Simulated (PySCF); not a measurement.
## Electronic structure of C$_{3}$H$_{11}$BOSi in real space

```xyz
17

C    -0.8288    1.6198    0.3670
B    -0.7173    0.1882   -0.2986
C    -1.8838   -0.8561   -0.0863
C     0.5604   -0.2176   -1.0917
Si    1.8574   -0.8997    0.1409
O     2.1111    0.1254    1.3793
H    -1.8512    1.9904    0.4075
H    -0.2163    2.3841   -0.1088
H    -0.4953    1.5434    1.4033
H    -1.5509   -1.8895   -0.1580
H    -2.4024   -0.7317    0.8622
H    -2.6350   -0.7179   -0.8653
H     1.0269    0.6160   -1.6190
H     0.3791   -1.0006   -1.8256
H     1.4203   -2.1058    0.8323
H     3.1104   -1.1064   -0.5972
H     2.1084    1.0699    1.2482
```

Geometry: GFN2-xTB.

Computed with CAM-B3LYP/def2-SVPD, SCF density, gas phase in PySCF.

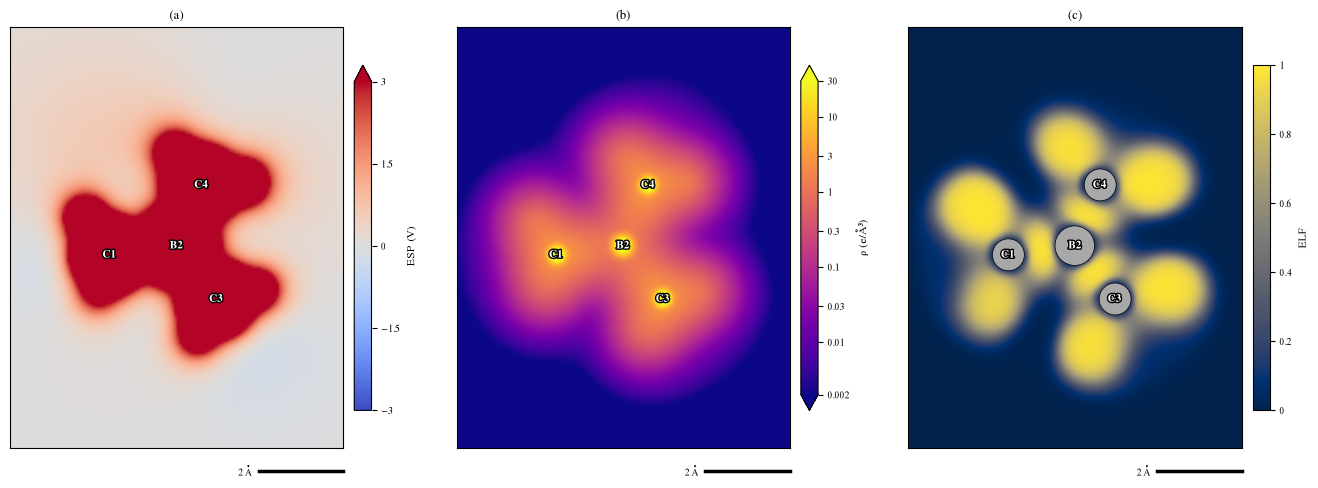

Figure 1. (a) electrostatic potential; (b) total electron density; (c) electron localisation function on the plane of atoms C1, B2 and C3. Grey discs cover the atomic cores in the ELF map.

### Describe what can be read from this map.

Atoms in the plane: C and B.
C–B (1.56 Å): ρ is about 1.4 e/Å³ halfway; the ELF peaks at about 0.95 between the atoms (a shared electron pair).
The potential has no marked negative region in this plane.

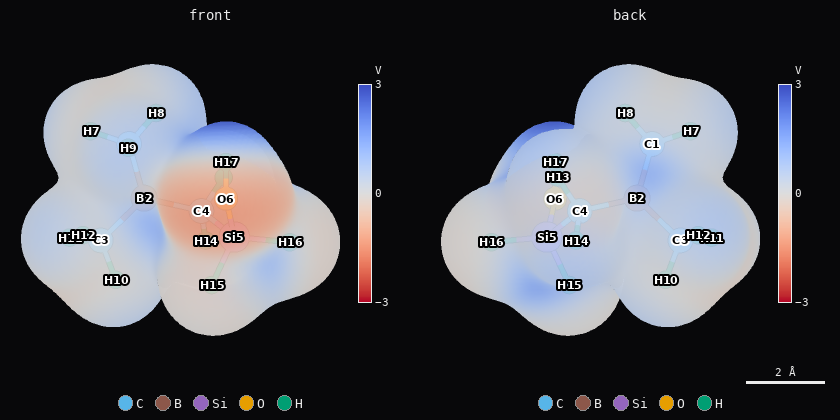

Figure 2. The electrostatic potential painted on the density surface at 0.002 e/bohr³, seen from the front and from behind; red is negative and blue positive.

### Which sites attract a positive test charge, and which a negative one?

A positive charge is drawn to the negative regions and a negative charge to the positive ones. The most negative region (about −1.4 V) lies over O6, the most positive (about +2.5 V) over H17. O6 is a likely acceptor of a hydrogen bond.

Cost: the TDDFT CAM-B3LYP/def2-SVPD run behind this (17 atoms in its input) took 2.2 min of wall time on one thread of AMD EPYC, with a peak memory of 0.98 GiB. The host was shared, so the time is rough.
